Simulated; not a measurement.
# Scatterers in a linear Na chain

Aim: how strongly do single defects scatter electrons in this chain?

Method: DFT LDA, plane waves, PAW; relaxation of a chain's period, in the first sound run; inputs show where later runs differ.

**1. The starting structure**

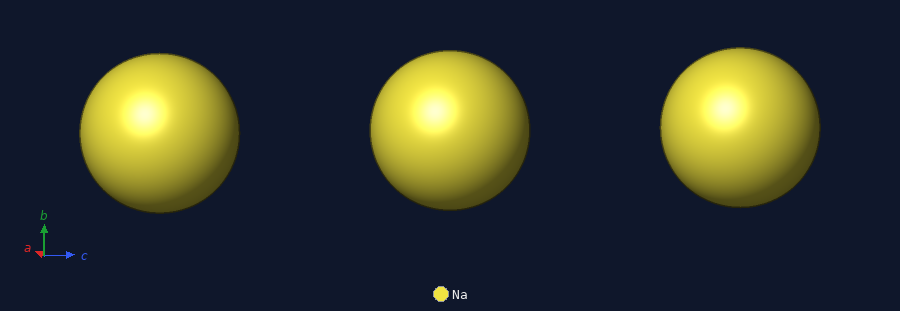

The starting structure, seen from the side, with the c axis across the page (sodium yellow). 1×1×2 cells are drawn. Some periodic images of atoms are drawn too.

The cell holds 1 atom: 1 Na. Cell: a = 7.500 Å, b = 7.500 Å, c = 3.088 Å, α = 90.0°, β = 90.0°, γ = 90.0°. Vacuum lies along a and b. The structure's axis is c.

**2. The relaxed wire**

Band widths follow the bond lengths, so the chain is relaxed first. The atoms and the third cell vector are free; the box across stays fixed as vacuum. Moments are seeded so that a magnetic state can form if it lies lower. A Fermi-Dirac smearing is set since the result may be a metal. The pressure printed is a third of the stress's trace over the whole box, vacuum included; only the stress along the axis is relaxed.

Contents of input.yaml:

```yaml
crystal:
  lattice:
    - [7.5, 0.0, 0.0]
    - [0.0, 7.5, 0.0]
    - [0.0, 0.0, 3.0876]
  atoms:
    - { symbol: Na, position: [0.5, 0.5, 0.0], spin: 0.5 }
magnetization:
  spin_polarized: true
kpoints:
  mp_grid: { grid: [1, 1, 26] }
scf:
  occupations: { method: fermi_dirac, width: 0.05 }
hamiltonian:
  xc: lda
relax:
  cell: { fix: [a, b, alpha, beta, gamma] }
  max_steps: 60
```

Command:

```console
$ dft run input.yaml --threads 4 --pin off --max-ram 8192MiB --backend cpu --events-out ev --progress --plain --runs-dir out
```

Numbers of over 12 decimals in the logs are rounded to 6 here.

Log:

```text
Engine: dft, x86_64-unknown-linux-gnu
Pseudopotentials: kind: paw
Pseudopotential: Na, paw, valence charge 9, recommended cutoff 420 eV (normal), Na.paw
Functional definition: SPW92
  exchange = slater_x
  correlation = pw_c
Crystal: 1 atoms, lattice volume = 173.678 Å³
Basis set: ecut = 420 eV, 3395 PW (Γ)
Bands: 9, of which v1, the nominal top of the filled ones, is band 5 counted from 1 (4 counted from 0)
Symmetry: 16 space group operations
Space group: P4/mmm (ITA 123), of the structure as read, at distance tolerance 5.6e-5 Å
Magnetic group: BNS 123.339 (UNI 999), of the structure as read, at distance tolerance 5.6e-5 Å
k-points: 14 of 26
Non-local potential: Na, projectors of the file, l = 0: 3, l = 1: 2, l = 2: 1
PAW form: soft (Blöchl's): semilocal exchange-correlation on the pseudo side does not see the compensation charge
PAW frozen core: Na, regenerated for the run's functional, and the local potential with it (the file was generated under x = pbe(κ = 0.804, μ = 0.219515), c = pbe(β = 0.066725))
PAW one-centre angular grid: Na, 110 points (default); XC on 64 Gauss nodes
Initial density: superposition of atomic densities (neutral atoms: chi_scale 0, normalization atom)
Starting moments: Σ|m| = 0.5 μB on 1 of 1 site
Initial wavefunctions: pseudopotential atomic-orbital guess
Functional: x = slater, c = lda
iter 1 solved again at ethr=2.31e-4 eV; its pass at ethr=3.10e-3 eV (dr2=2.08e-2 eV) is discarded
SCF iter   1: F=—  HF=-1465.960201 eV  |F-HF|=—  |Δ(HF+E_count)|=         —  Δρ=1.79e-2 (↑1.79e-2 ↓1.48e-2)  dr2=2.14e-2  dr2_m=4.22e-1  M=0.015 μB ∫|m|=0.032 μB  β_m=0.30  ethr=2.31e-4  ⟨swp⟩=1.1  Hψ=2040  notcnv=0
preconditioner: auto → none  [insulator: Δε(μ)=0.205 eV  Ē_g=4.137 eV  σ=0.050 eV  W_gap=0.77  n_scr=8 (ndim 8)  ℏωp=2.8 eV  f_vac=0.529  D(μ)=0.36/eV (n_scr^D=0)  ε∞_Penn≈1.5]
SCF iter   2: F=—  HF=-1466.002215 eV  |F-HF|=—  |Δ(HF+E_count)|=   4.20e-2  Δρ=1.23e-2 (↑1.23e-2 ↓1.09e-2)  dr2=7.93e-3  dr2_m=2.14e-1  M=0.010 μB ∫|m|=0.023 μB  β_m=0.30  ethr=2.31e-4  ⟨swp⟩=1.6  Hψ=357  notcnv=0
SCF iter   3: F=—  HF=-1466.025510 eV  |F-HF|=—  |Δ(HF+E_count)|=   2.33e-2  Δρ=8.46e-3 (↑8.06e-3 ↓8.46e-3)  dr2=5.42e-4  dr2_m=1.09e-1  M=0.007 μB ∫|m|=0.017 μB  β_m=0.30  ethr=8.81e-5  ⟨swp⟩=2.5  Hψ=444  notcnv=0
SCF iter   4: F=—  HF=-1466.037336 eV  |F-HF|=—  |Δ(HF+E_count)|=   1.18e-2  Δρ=5.89e-3 (↑5.88e-3 ↓5.89e-3)  dr2=1.67e-5  dr2_m=5.51e-2  M=0.005 μB ∫|m|=0.013 μB  β_m=0.30  ethr=6.02e-6  ⟨swp⟩=1.8  Hψ=322  notcnv=0
SCF iter   5: F=—  HF=-1466.043285 eV  |F-HF|=—  |Δ(HF+E_count)|=   5.95e-3  Δρ=4.20e-3 (↑4.19e-3 ↓4.20e-3)  dr2=6.79e-6  dr2_m=2.80e-2  M=0.004 μB ∫|m|=0.009 μB  β_m=0.30  ethr=1.86e-7  ⟨swp⟩=2.0  Hψ=378  notcnv=0
SCF iter   6: F=—  HF=-1466.046302 eV  |F-HF|=—  |Δ(HF+E_count)|=   3.02e-3  Δρ=2.99e-3 (↑2.99e-3 ↓2.99e-3)  dr2=3.42e-8  dr2_m=1.43e-2  M=0.003 μB ∫|m|=0.007 μB  β_m=0.30  ethr=1.11e-9  ⟨swp⟩=3.0  Hψ=976  notcnv=0
Mixer restart at iter 6: flushing history
spin-set hold released at iteration 6 (site moments contracting): the magnetisation degrees of freedom join the quasi-Newton model from the next iteration; the mixer history was flushed
SCF iter   7: F=—  HF=-1466.047831 eV  |F-HF|=—  |Δ(HF+E_count)|=   1.53e-3  Δρ=2.14e-3 (↑2.14e-3 ↓2.14e-3)  dr2=1.31e-8  dr2_m=7.26e-3  M=0.002 μB ∫|m|=0.005 μB  β_m=0.65  ethr=3.80e-10  ⟨swp⟩=4.6  Hψ=773  notcnv=0
SCF iter   8: F=—  HF=-1466.049420 eV  |F-HF|=—  |Δ(HF+E_count)|=   1.59e-3  Δρ=2.40e-5 (↑2.40e-5 ↓2.36e-5)  dr2=5.16e-9  dr2_m=8.98e-7  M=0.000 μB ∫|m|=0.000 μB  β_m=0.82  ethr=1.45e-10  ⟨swp⟩=6.0  Hψ=958  notcnv=0
SCF iter   9: F=—  HF=-1466.049422 eV  |F-HF|=—  |Δ(HF+E_count)|=   1.39e-6  Δρ=5.72e-6 (↑5.13e-6 ↓5.72e-6)  dr2=1.44e-9  dr2_m=4.63e-8  M=0.000 μB ∫|m|=0.000 μB  β_m=0.91  ethr=5.73e-11  ⟨swp⟩=3.6  Hψ=656  notcnv=0
SCF iter  10: F=—  HF=-1466.049422 eV  |F-HF|=—  |Δ(HF+E_count)|=   8.59e-8  Δρ=8.81e-7 (↑8.81e-7 ↓8.70e-7)  dr2=2.39e-9  dr2_m=3.15e-11  M=0.000 μB ∫|m|=0.000 μB  β_m=0.73  ethr=1.60e-11  ⟨swp⟩=3.2  Hψ=606  notcnv=0
SCF iter  11: F=—  HF=-1466.049422 eV  |F-HF|=—  |Δ(HF+E_count)|=   1.85e-9  Δρ=1.19e-7 (↑1.19e-7 ↓1.18e-7)  dr2=1.79e-13  dr2_m=2.23e-11  M=0.000 μB ∫|m|=0.000 μB  β_m=0.87  ethr=1.60e-11  ⟨swp⟩=3.0  Hψ=616  notcnv=0
SCF iter  12: F=-1466.049422 eV  HF=-1466.049422 eV  |F-HF|=2.73e-12  |Δ(HF+E_count)|=  1.29e-10  Δρ=1.96e-8 (↑1.89e-8 ↓1.96e-8)  dr2=3.75e-15  dr2_m=5.88e-13  M=0.000 μB ∫|m|=0.000 μB  ethr=1.00e-12  ⟨swp⟩=1.8  Hψ=396  notcnv=0
WARN: the starting moments were not kept: the SCF closed with an absolute magnetisation of 1.0e-6 μB, where they sum to 0.5 μB in size (1 site). That is at most 0.1 of that sum. Measured as dr2_m measures the in/out step, that magnetisation stands 1.0e-13 eV from none, at or under the dr2_threshold of 1.0e-7 eV: it is no larger than a step whose dr2_m would equal this threshold. The system may hold no moment; this SC [...]
SCF 1 converged in 12 iterations: F = -1466.049422 eV  dr2 = 3.75e-15
  greatest PAW one-centre occupation: 0.999 electrons in one spin orbital (limit 2), on the Na atom at site 0 (counted from 0), in its partial waves of l = 0
relax step   1: F+E_penalty+E_count = -1466.04942171 eV  Δ(F+E_penalty+E_count) = +0.000e0 eV  max|allowed force component| = 0.000e0 eV/Å  Δτ_max = 0.0000 Å  P = -0.146 GPa  Ω = 173.678 Å³  fix = [a, b, alpha, beta, gamma]  reactions: a -0.394, b -0.394 GPa  (12 SCF iters, dr2 threshold 1.00e-7 eV, accepted)
Crystal: 1 atoms, lattice volume = 174.692 Å³
Basis set: ecut = 420 eV, 3427 PW (Γ)
Initial density: handed on by an earlier stage of this run
Starting moments: Σ|m| = 0.5 μB on 1 of 1 site; this step starts from the density that it was given
Initial wavefunctions: those handed on with the density
iter 1 solved again at ethr=8.54e-8 eV; its pass at ethr=3.10e-3 eV (dr2=7.69e-6 eV) is discarded
SCF iter   1: F=—  HF=-1466.051505 eV  |F-HF|=—  |Δ(HF+E_count)|=         —  Δρ=9.81e-5 (↑9.81e-5 ↓8.06e-5)  dr2=4.25e-6  dr2_m=1.25e-5  M=-0.000 μB ∫|m|=0.000 μB  β_m=0.30  ethr=8.54e-8  ⟨swp⟩=2.9  Hψ=2145  notcnv=0
preconditioner: auto → none  [insulator: Δε(μ)=0.300 eV  Ē_g=4.089 eV  σ=0.050 eV  W_gap=0.91  n_scr=8 (ndim 8)  ℏωp=2.8 eV  f_vac=0.555  D(μ)=0.28/eV (n_scr^D=0)  ε∞_Penn≈1.5]
SCF iter   2: F=—  HF=-1466.051509 eV  |F-HF|=—  |Δ(HF+E_count)|=   4.02e-6  Δρ=6.81e-5 (↑6.81e-5 ↓5.70e-5)  dr2=1.77e-6  dr2_m=6.14e-6  M=-0.000 μB ∫|m|=0.000 μB  β_m=0.63  ethr=4.72e-8  ⟨swp⟩=1.0  Hψ=252  notcnv=0
[...]
SCF iter   3: F=—  HF=-1466.059495 eV  |F-HF|=—  |Δ(HF+E_count)|=   2.35e-4  Δρ=2.24e-5 (↑2.02e-5 ↓2.24e-5)  dr2=4.72e-7  dr2_m=6.05e-7  M=-0.000 μB ∫|m|=0.000 μB  β_m=0.65  ethr=1.11e-6  ⟨swp⟩=2.4  Hψ=349  notcnv=0
SCF iter   4: F=—  HF=-1466.059494 eV  |F-HF|=—  |Δ(HF+E_count)|=   8.02e-7  Δρ=7.36e-6 (↑7.36e-6 ↓4.30e-6)  dr2=2.27e-8  dr2_m=5.13e-8  M=-0.000 μB ∫|m|=0.000 μB  β_m=0.69  ethr=1.11e-9  ⟨swp⟩=4.0  Hψ=746  notcnv=0
iter 5 did not close the SCF: its close was put off for a magnetic moment that had not settled (scf_convergence_deferred on its scf_iter line)
SCF iter   5: F=-1466.059494 eV  HF=-1466.059494 eV  |F-HF|=3.67e-9  |Δ(HF+E_count)|=   5.99e-8  Δρ=1.52e-6 (↑1.52e-6 ↓1.18e-6)  dr2=2.64e-10  dr2_m=3.02e-9  M=-0.000 μB ∫|m|=0.000 μB  β_m=0.84  ethr=2.53e-10  ⟨swp⟩=2.0  Hψ=842  notcnv=0
iter 6 did not close the SCF: its close was put off for a magnetic moment that had not settled (scf_convergence_deferred on its scf_iter line)
SCF iter   6: F=-1466.059494 eV  HF=-1466.059494 eV  |F-HF|=1.04e-10  |Δ(HF+E_count)|=   4.67e-9  Δρ=1.29e-7 (↑1.29e-7 ↓1.21e-7)  dr2=3.21e-13  dr2_m=2.59e-11  M=-0.000 μB ∫|m|=0.000 μB  β_m=0.89  ethr=2.93e-12  ⟨swp⟩=1.0  Hψ=746  notcnv=0
SCF iter   7: F=-1466.059494 eV  HF=-1466.059494 eV  |F-HF|=6.14e-12  |Δ(HF+E_count)|=  1.33e-10  Δρ=2.71e-8 (↑2.51e-8 ↓2.71e-8)  dr2=5.02e-14  dr2_m=1.13e-12  M=-0.000 μB ∫|m|=0.000 μB  ethr=1.00e-12  ⟨swp⟩=1.0  Hψ=630  notcnv=0
the starting moments were not kept: the SCF closed with an absolute magnetisation of 1.3e-6 μB, where they sum to 0.5 μB in size (1 site). That is at most 0.1 of that sum. Measured as dr2_m measures the in/out step, that magnetisation stands 1.2e-13 eV from none, at or under the dr2_threshold of 1.0e-7 eV: it is no larger than a step whose dr2_m would equal this threshold.
SCF 3 converged in 7 iterations: F = -1466.059494 eV  dr2 = 5.02e-14
relax step   3: F+E_penalty+E_count = -1466.05949430 eV  Δ(F+E_penalty+E_count) = -7.981e-3 eV  max|allowed force component| = 0.000e0 eV/Å  Δτ_max = 0.0000 Å  P = -0.243 GPa  Ω = 182.254 Å³  energy of the carried Pulay correction = -6.050e-6 eV  fix = [a, b, alpha, beta, gamma]  reactions: a -0.384, b -0.384 GPa  (7 SCF iters, dr2 threshold 1.00e-7 eV, accepted)
[...]
relax step   4: F+E_penalty+E_count = -1466.05964666 eV  Δ(F+E_penalty+E_count) = -1.524e-4 eV  max|allowed force component| = 0.000e0 eV/Å  Δτ_max = 0.0000 Å  P = -0.254 GPa  Ω = 183.360 Å³  energy of the carried Pulay correction = -6.802e-6 eV  fix = [a, b, alpha, beta, gamma]  reactions: a -0.383, b -0.383 GPa  (6 SCF iters, accepted)
Initial wavefunctions: pseudopotential atomic-orbital guess (no wavefunctions were taken with the density)
iter 1 solved again at ethr=8.60e-8 eV; its pass at ethr=3.10e-3 eV (dr2=7.74e-6 eV) is discarded
SCF iter   1: F=—  HF=-1466.058860 eV  |F-HF|=—  |Δ(HF+E_count)|=         —  Δρ=9.18e-5 (↑9.18e-5 ↓9.18e-5)  dr2=1.67e-6  dr2_m=8.14e-13  M=-0.000 μB ∫|m|=0.000 μB  β_m=0.30  ethr=8.60e-8  ⟨swp⟩=3.1  Hψ=2376  notcnv=0
preconditioner: auto → none  [insulator: Δε(μ)=0.273 eV  Ē_g=3.958 eV  σ=0.050 eV  W_gap=0.88  n_scr=8 (ndim 8)  ℏωp=2.7 eV  f_vac=0.549  D(μ)=0.36/eV (n_scr^D=0)  ε∞_Penn≈1.5]
SCF iter   2: F=—  HF=-1466.059303 eV  |F-HF|=—  |Δ(HF+E_count)|=   4.43e-4  Δρ=6.42e-5 (↑6.42e-5 ↓6.42e-5)  dr2=6.51e-7  dr2_m=4.27e-13  M=-0.000 μB ∫|m|=0.000 μB  β_m=0.50  ethr=1.85e-8  ⟨swp⟩=1.5  Hψ=266  notcnv=0
SCF iter   3: F=—  HF=-1466.059666 eV  |F-HF|=—  |Δ(HF+E_count)|=   3.63e-4  Δρ=1.77e-5 (↑1.77e-5 ↓1.77e-5)  dr2=6.06e-8  dr2_m=9.73e-14  M=-0.000 μB ∫|m|=0.000 μB  β_m=0.62  ethr=7.24e-9  ⟨swp⟩=1.6  Hψ=270  notcnv=0
SCF iter   4: F=—  HF=-1466.059694 eV  |F-HF|=—  |Δ(HF+E_count)|=   2.83e-5  Δρ=1.37e-7 (↑1.34e-7 ↓1.37e-7)  dr2=2.22e-10  dr2_m=2.12e-14  M=-0.000 μB ∫|m|=0.000 μB  β_m=0.64  ethr=6.73e-10  ⟨swp⟩=1.5  Hψ=266  notcnv=0
SCF iter   5: F=—  HF=-1466.059694 eV  |F-HF|=—  |Δ(HF+E_count)|=  1.56e-10  Δρ=4.65e-8 (↑4.65e-8 ↓4.62e-8)  dr2=2.78e-11  dr2_m=4.20e-15  M=-0.000 μB ∫|m|=0.000 μB  β_m=0.76  ethr=2.46e-12  ⟨swp⟩=2.5  Hψ=368  notcnv=0
SCF iter   6: F=-1466.059694 eV  HF=-1466.059694 eV  |F-HF|=1.59e-12  |Δ(HF+E_count)|=  1.36e-10  Δρ=4.27e-9 (↑4.12e-9 ↓4.27e-9)  dr2=1.07e-12  dr2_m=6.99e-17  M=-0.000 μB ∫|m|=0.000 μB  ethr=1.00e-12  ⟨swp⟩=4.4  Hψ=758  notcnv=0
the starting moments were not kept: the SCF closed with an absolute magnetisation of 8.8e-9 μB, where they sum to 0.5 μB in size (1 site). That is at most 0.1 of that sum. Measured as dr2_m measures the in/out step, that magnetisation stands 5.4e-18 eV from none, at or under the dr2_threshold of 1.0e-11 eV: it is no larger than a step whose dr2_m would equal this threshold.
SCF 5 converged in 6 iterations: F = -1466.059694 eV  dr2 = 1.07e-12
relax step   5: F+E_penalty+E_count = -1466.05969439 eV  Δ(F+E_penalty+E_count) = -4.773e-5 eV  max|allowed force component| = 0.000e0 eV/Å  Δτ_max = 0.0000 Å  P = -0.253 GPa  Ω = 183.360 Å³  fix = [a, b, alpha, beta, gamma]  reactions: a -0.383, b -0.383 GPa  stress off target by 7.80e-3 GPa on what of the cell is left free  SCF on the basis re-selected at this cell (its energy is not comparable with the rows above)  (6 SCF iters)
basis re-selected at this cell: Δ(F+E_penalty+E_count) = -4.773e-5 eV, ΔP = +0.001 GPa vs the last step (what re-selecting the basis moved, of the pressure what is left beyond the Pulay correction that the steps carried, after the strain that the cell walked since its last selection, with what the two solves' SCF thresholds leave and, on support functions, any second-order correction that the steps lacked; it is no measure of the basis error at this ecutwfc). This SCF's stress stands 7.80e-3 GPa from its target on what of the cell is left free (relax.cell.stress_tol is 5.00e-2 GPa) and its largest allowed force component is 0.00e0 eV/Å (relax.f_tol is 1.00e-2 eV/Å): [rest of the remark cut]
SCF converged after 6 iterations
Magnetization: -0.0000 μB (4.5000 up, 4.5000 down)
Absolute magnetization: 0.0000 μB (∫|ρ↑−ρ↓|, with the PAW one-centre terms)
Spin contamination: 0.0000 ħ² per cell (⟨S²⟩ above its minimum at these occupations)
Per-site moments (μB) at R_I (Å): [(-3.076851130379333e-9, 1.344641)]
Free energy (F): -1466.059694 eV
Harris-Foulkes:  -1466.059694 eV  (|F-HF|=1.59e-12)
Internal energy: -1466.056108 eV  (E = F + TS)
E sigma→0 (E₀):  -1466.057901 eV
Entropy (-TS):   -0.003587 eV (-3.587 meV/atom)
Fermi energy:    -2.318674 eV
--- Per-component energies (eV) ---
  E_band       = -279.971791
  E_kinetic    = 119.325449
  E_local      = -1989.513113  (includes V_loc(G=0)·N_el)
  E_nonlocal   = 116.557389
  E_hartree    = 780.802666
  E_xc         = -36.362762
  E_vxc        = -47.313418  (∫ρ·V_xc dr)
  E_paw        = -244.750532  (= ΣΔE_a)
  E_vpaw       = -40.633453  (= ΣTr[D̂ρ^β])
  E_aug_tail   = -0.000015  (compensation charges beyond the density's cutoff)
  E_ewald      = -212.256082
  E_core_change = 0.140890  (= ΣΔE_core)
  E_smearing   = -0.003587  (= −TS)
  E_closure    = -0.000000  (closes the sum)
  Σ components = -1466.059694   (vs F -1466.059694, Δ=0.00e0)
--- Forces (eV/Å), atoms counted from 1 ---
  atom   1  Na     0.00000000     0.00000000     0.00000000
  max |Σ_I F_I| component: 1.01e-28 eV/Å
--- Stress (GPa, compression-positive) ---
       -0.382712       0.000000       0.000000
        0.000000      -0.382712       0.000000
        0.000000       0.000000       0.007795
  P = ⅓ Tr σ = -0.2525 GPa (-2.525 kbar)
--- Relaxed structure (4 steps of the walk, 4 accepted, 1 SCFs on fresh bases) ---
  F+E_penalty+E_count = -1466.05969439 eV   max|allowed force component| = 0.000e0 eV/Å   (the final SCF, on the basis selected at the relaxed cell)
  cell:  # Å, volume = 183.3602 Å³
    - [7.5, 0.0, 0.0]
    - [0.0, 7.5, 0.0]
    - [0.0, 0.0, 3.259736]
  atoms:
    - { symbol: Na, position: [0.5, 0.5, 0.0] }
```

Elapsed: 2.4 s, on 4 threads of Intel Xeon Platinum 8488C (Sapphire Rapids), shared host; peak memory 0.41 GiB.

Step by step:

| step | energy less that of the first step (eV) | largest force component (eV/Å) | pressure (GPa) | volume (Å³) |
| --- | --- | --- | --- | --- |
| 1 | 0.0000 | 0.0000 | -0.15 | 173.68 |
| 2 | -0.0021 | 0.0000 | -0.16 | 174.69 |
| 3 | -0.0101 | 0.0000 | -0.24 | 182.25 |
| 4 | -0.0102 | 0.0000 | -0.25 | 183.36 |
| 5* | -0.0103 | 0.0000 | -0.25 | 183.36 |

Relaxation steps marked * repeat the geometry before them on a plane-wave basis chosen anew for their cell, so energy and pressure can jump there.

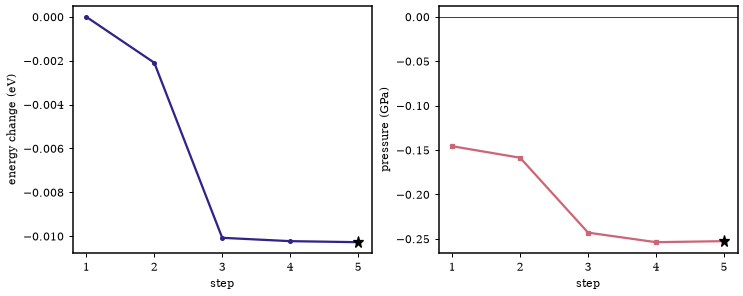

Energy and pressure along the relaxation. Stars mark steps on a basis chosen anew.

| cell as run | before | after | change |
| --- | --- | --- | --- |
| c (Å) | 3.088 | 3.260 | +5.6 % |

The relaxed structure:

```cif
data_structure
_symmetry_space_group_name_H-M 'P 1'
_symmetry_Int_Tables_number 1
_cell_length_a 7.5000
_cell_length_b 7.5000
_cell_length_c 3.2597
_cell_angle_alpha 90.000
_cell_angle_beta 90.000
_cell_angle_gamma 90.000
_cell_volume 183.36
loop_
_atom_site_label
_atom_site_type_symbol
_atom_site_fract_x
_atom_site_fract_y
_atom_site_fract_z
_atom_site_occupancy
Na1 Na 0.50000 0.50000 0.00000 1
```

This step gave:

- energy at zero smearing: -1466.0579 eV
- cell length along the wire: 3.260 Å

The cell's length comes to 3.260 Å with no moment.

(Part 1 of 6 ends here.)

[Logs are printed without paths, hosts, clocks, repeated set-up lines and the standing remarks that a program may print on its own settings, such as how far it seeks lower states.]

[Hosts, paths, dates, database ids (printed as entryN), source tags and the programs' standing remarks are cut or masked in the printed files.]
